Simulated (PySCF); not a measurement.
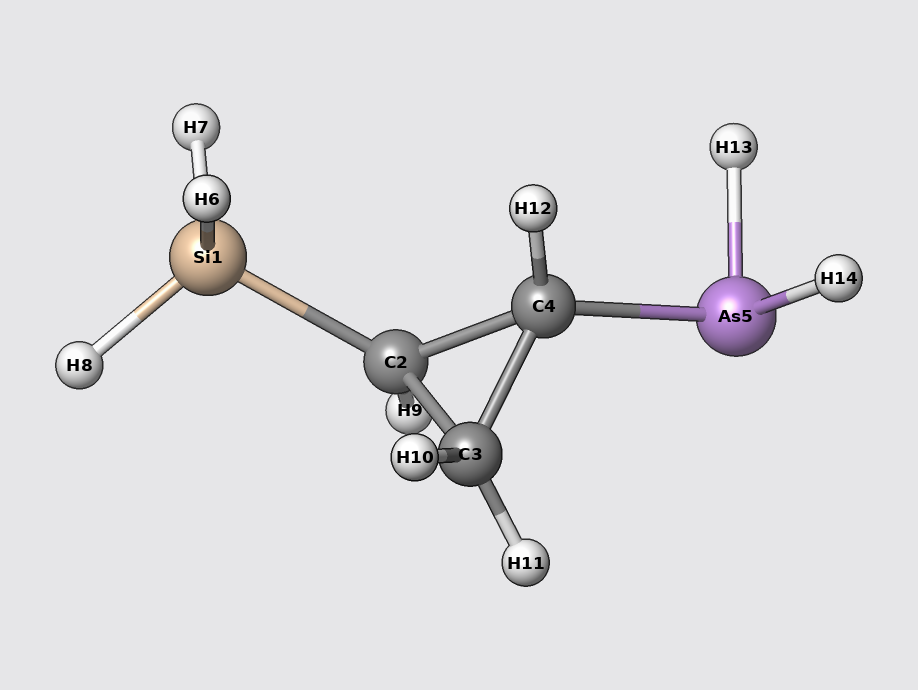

Computed geometry: GFN2-xTB optimisation. No frequency run is at hand to confirm it as a minimum. Properties computed with B3LYP/pcJ-1 (pcSseg-1 on As) indirect spin-spin coupling, non-relativistic, gas phase (PySCF 2.14.0). Isotopes: 13C, 1H, 29Si.

Give the spin–spin coupling constants of these pairs, with the number of bonds between them: Si1/H7, Si1/H6, Si1/H9, Si1/H11, Si1/H10.

```
    pair  bonds apart  J (Hz)
 Si1, H7            1  −208.3
 Si1, H6            1  −209.2
 Si1, H9            2    −4.0
Si1, H11            3    −4.5
Si1, H10            3    −8.8
```

The geometry is semi-empirical. Around As, Si such bond lengths and angles can be off by a tenth of an ångström or more and by several degrees, and values that hang on the shape move with them.

The PySCF run behind this (14 atoms in its input) took 1.7 min of wall time on one thread of Arm Neoverse N1, with a peak memory of 1 GiB. The host was shared with other jobs, which can slow a run.
